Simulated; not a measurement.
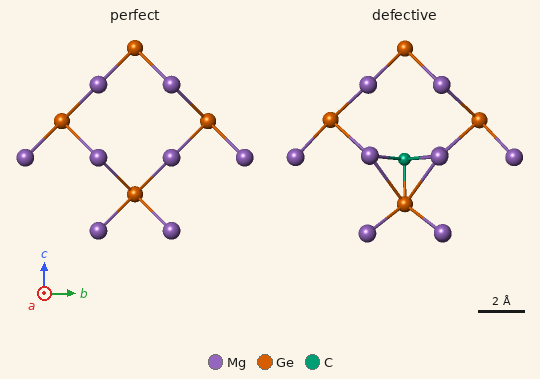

Left: perfect Mg₂Ge. Right: the same region with one point defect, after relaxing the atoms in a supercell of 96 sites. Style: ball-and-stick. Shown: the atoms within 5.4 Å of one point, in a slice 4.2 Å thick across the line of sight, along the a axis.

Theory: DFT, PBEsol, PAW, plane waves. (plane-wave cutoff 420 eV; k-point mesh 1 × 1 × 1; mesh shifted by (0.25, 0.25, 0.25); collinear spin) Fermi-Dirac smearing of 0.01 eV. A uniform background neutralises the charged cell. The axes drawn are those of the host's conventional cell.

Q: Which defect is it?

A: An extra carbon atom is put between the host's atoms (an interstitial).

The charge state of the cell is −1.

Q: What does the relaxation do around it?

A: The C atom starts with 4 Mg at 2.39 Å, 1 Ge at 2.39 Å around its place and ends with 1 Ge at 1.95 Å, 4 Mg at 2.14 to 2.16 Å. Of the host's atoms, a germanium atom moves furthest from its site, by 0.44 Å. The C atom itself moves 0.89 Å from where it was put. The cell's net moment is 1.00 μB.

Limits of the set-up: the cell is charged, on a uniform background, and energies carry no finite-size correction.

The run behind this (97 atoms in its input, 3 SCF iterations) took 29 s of wall time on one NVIDIA GB300 GPU, with 8 threads of Arm Neoverse V2. Command: `dft run in.yaml --threads 8 --pin off --max-ram 118750MiB --runs-dir r --events-out ev --progress --plain --backend cuda --devices 0,`. The machine was shared, and the program was a development build.
